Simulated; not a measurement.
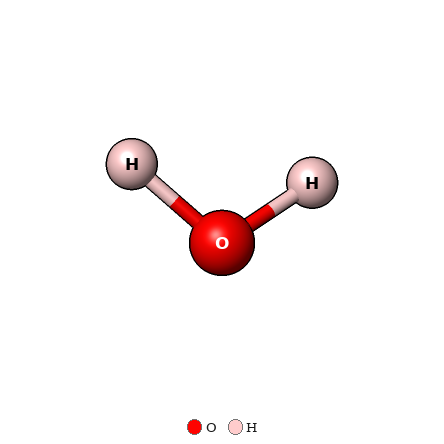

Harmonic vibrations computed with RKS PBE0-D4/def2-TZVP at a stationary point of the same level.

**Minimum or transition state?**

A minimum: no imaginary frequency, and the lowest mode lies at 1623 cm⁻¹.

**List the wavenumbers.**

3 modes: 1623, 3852, 3960 cm⁻¹.

The PBE0-D4/def2-TZVP vibrational analysis behind this (3 atoms in its input) needed 1.2 s (wall time) on 4 threads of Arm Neoverse V1. The host was shared, and the program was a development build.
